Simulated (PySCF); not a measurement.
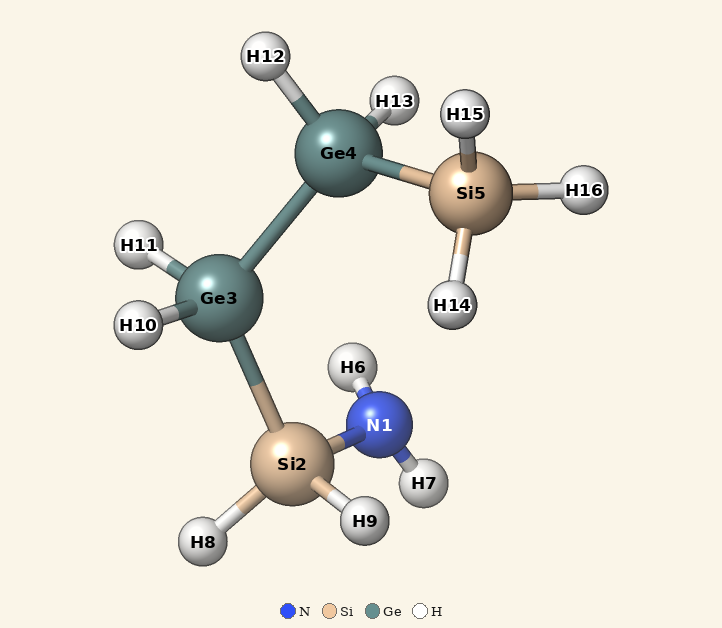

Computed geometry: GFN2-xTB optimisation. No frequency run is at hand to confirm it as a minimum. Method: B3LYP/pcJ-1 (pcSseg-1 on Ge) indirect spin-spin coupling, non-relativistic, gas phase (PySCF 2.14.0). Isotopes: 1H, 15N, 29Si.

Give the spin–spin coupling constants of these pairs, with the number of bonds between them: N1/H7, N1/H6, Si2/H9, Si2/H8, Si5/H16, Si2/H10, Si2/H6, Si5/H12, N1/H11, Si2/H12, Si5/H10, Si5/H11.

```csv
pair,bonds apart,J (Hz)
"N1, H7",1,−76.3
"N1, H6",1,−76.9
"Si2, H9",1,−220.4
"Si2, H8",1,−212.9
"Si5, H16",1,−211.8
"Si2, H10",2,−11.0
"Si2, H6",2,−1.8
"Si5, H12",2,−8.9
"N1, H11",3,0.7
"Si2, H12",3,−11.6
"Si5, H10",3,0.8
"Si5, H11",3,−13.1
```

The geometry is semi-empirical. Around Ge, Si such bond lengths and angles can be off by a tenth of an ångström or more and by several degrees, and values that hang on the shape move with them.

Run time: the PySCF run behind this (16 atoms in its input) took 5.1 min (wall time) on one thread of Arm Neoverse N1, with a peak memory of 1.3 GiB. The host was shared with other jobs.
